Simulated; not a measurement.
# C5H7N (2-methyl-1H-pyrrole) at CAM-B3LYP/cc-pVDZ

What is the vertical ionisation energy of C5H7N (2-methyl-1H-pyrrole) at CAM-B3LYP/cc-pVDZ? 

Program for the calculation: unnamed code.

40 further runs of the same task are left out: 40 set aside as unsound or not needed. Runs told in other sessions of the task aren't counted.

### Step 1. Starting point

The species is C5H7N (13 atoms), meant as a singlet with charge 0. As SMILES, `Cc1ccc[nH]1`. Geometry: relaxed at PBE0-D4/def2-TZVP.

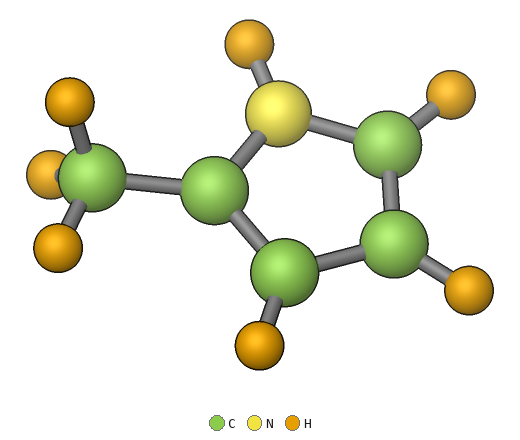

The structure, seen from a chosen angle (carbon green, nitrogen yellow, hydrogen amber).

### Step 2. A single-point energy at CAM-B3LYP/cc-pVDZ

run.yaml

```yaml
crystal:
  periodic: [false, false, false]
  atoms:
    - symbol: C
      position_ang: [-0.349910, -0.743020, 1.739150]
    - symbol: C
      position_ang: [-0.027810, -0.213960, 0.390360]
    - symbol: C
      position_ang: [0.946110, -0.570620, -0.509790]
    - symbol: C
      position_ang: [0.809510, 0.259290, -1.651460]
    - symbol: C
      position_ang: [-0.244690, 1.100250, -1.416530]
    - symbol: "N"
      position_ang: [-0.741230, 0.802960, -0.178710]
    - symbol: H
      position_ang: [0.342250, -1.545050, 1.995040]
    - symbol: H
      position_ang: [-1.364040, -1.152820, 1.788600]
    - symbol: H
      position_ang: [-0.265600, 0.026450, 2.513510]
    - symbol: H
      position_ang: [1.678550, -1.348750, -0.358060]
    - symbol: H
      position_ang: [1.415820, 0.241350, -2.543370]
    - symbol: H
      position_ang: [-0.678780, 1.878880, -2.022560]
    - symbol: H
      position_ang: [-1.520190, 1.265030, 0.253820]
basis:
  gaussian:
    orbitals: cc-pVDZ
hamiltonian:
  xc: {name: CAM-B3LYP}
accuracy: high
output: {orbitals: {seedname: orbitals}}
```

Started as:

```
$ dft run run.yaml --threads 1 --pin off --max-ram 3480MiB --events-out events.jsonl --progress --plain --runs-dir runs
```

Standard output:

```text
Warning: RAYON_NUM_THREADS=1 ignored (pool sized by the plan → 1); use --threads N
Functional definition: CAM-B3LYP
  name "CAM-B3LYP"
  parameter alpha = 0.19
  parameter beta = 0.46
  parameter omega = 0.33/bohr
  parameter ac = 0.81
  exchange = (1 - alpha - beta)*b88_x + beta*b88_x_sr(omega) + alpha*exact_x + beta*exact_x_lr(omega)
  correlation = (1 - ac)*vwn5_c + ac*lyp_c
2900 factors; integrals over basis functions are off by at most 2.9e-9 eV
515 factors; integrals over basis functions are off by at most 2.5e-9 eV
mean field evaluation 1: about -6779.3488 eV, gradient 4.8e1 eV
mean field evaluation 2: about -6781.1551 eV, gradient 4.1e1 eV
mean field evaluation 4: about -6785.1247 eV, gradient 2.0e0 eV
mean field evaluation 8: about -6785.3983 eV, gradient 1.9e-1 eV
mean field evaluation 16: about -6785.3984 eV, gradient 3.5e-5 eV
mean field -6785.39838507 eV, -249.3587913429 hartree, gradient 6.7e-8 eV, S^2 0.000000; 0 other end points of the search recorded, 0 dependent functions left out
reference -6785.39840776 eV, -249.3587921771 hartree; 22, 22 occupied and 97, 97 virtual orbitals, 2900 factors
Total energy: -6785.39840776 eV, -249.3587921771 hartree
```

Run time: 17 s. Hardware: 1 thread of Arm Neoverse V1, shared host; peak memory 0.57 GiB.

### Step 3. The doublet cation, same level

input.yaml

```yaml
crystal:
  periodic: [false, false, false]
  atoms:
    - symbol: C
      position_ang: [-0.349910, -0.743020, 1.739150]
    - symbol: C
      position_ang: [-0.027810, -0.213960, 0.390360]
    - symbol: C
      position_ang: [0.946110, -0.570620, -0.509790]
    - symbol: C
      position_ang: [0.809510, 0.259290, -1.651460]
    - symbol: C
      position_ang: [-0.244690, 1.100250, -1.416530]
    - symbol: N
      position_ang: [-0.741230, 0.802960, -0.178710]
    - symbol: H
      position_ang: [0.342250, -1.545050, 1.995040]
    - symbol: H
      position_ang: [-1.364040, -1.152820, 1.788600]
    - symbol: H
      position_ang: [-0.265600, 0.026450, 2.513510]
    - symbol: H
      position_ang: [1.678550, -1.348750, -0.358060]
    - symbol: H
      position_ang: [1.415820, 0.241350, -2.543370]
    - symbol: H
      position_ang: [-0.678780, 1.878880, -2.022560]
    - symbol: H
      position_ang: [-1.520190, 1.265030, 0.253820]
basis:
  gaussian: {orbitals: cc-pVDZ}
hamiltonian: {xc: {name: CAM-B3LYP}}
output: {orbitals: {seedname: orbitals}}
total_charge: 1
accuracy: high
magnetization: {spin_polarized: true, initial_magnetization: 1}
```

Started as:

```
$ dft run input.yaml --threads 1 --pin off --max-ram 3480MiB --events-out events.jsonl --progress --plain --runs-dir runs
```

Standard output (excerpt; [...] marks lines left out):

```text
Warning: RAYON_NUM_THREADS=1 ignored (pool sized by the plan → 1); use --threads N
[... 2 set-up lines as earlier in the session ...]
[...]
2900 factors; integrals over basis functions are off by at most 2.9e-9 eV
515 factors; integrals over basis functions are off by at most 2.5e-9 eV
[...]
mean field -6777.66921950 eV, -249.0747497473 hartree, gradient 6.4e-8 eV, S^2 0.762309; 2 other end points of the search recorded, 0 dependent functions left out
reference -6777.66923956 eV, -249.0747504847 hartree; 22, 21 occupied and 97, 98 virtual orbitals, 2900 factors
Total energy: -6777.66923956 eV, -249.0747504847 hartree
```

Wall time 37 s (1 thread of Arm Neoverse V1, shared host); peak memory 0.75 GiB.

### Step 4. Outcome

Level: CAM-B3LYP/cc-pVDZ.

| quantity | value |
| --- | --- |
| singlet C5H7N: total energy | -249.35879 Eh |
| singlet C5H7N: HOMO energy | -6.86 eV |
| singlet C5H7N: LUMO energy | 2.61 eV |
| singlet C5H7N: HOMO–LUMO gap | 9.47 eV |
| doublet cation: total energy | -249.07475 Eh |
| doublet cation: HOMO energy (highest over α and β) | -14.19 eV |
| doublet cation: LUMO energy (lowest over α and β) | -8.60 eV |
| doublet cation: ⟨S²⟩ | 0.762 |
| vertical ionisation energy (to the doublet cation) | 7.729 eV |

**Reading.** The vertical ionisation energy comes to 7.73 eV (178 kcal/mol). −ε(HOMO) before ionisation, 6.86 eV, is 0.87 eV below this ionisation energy.
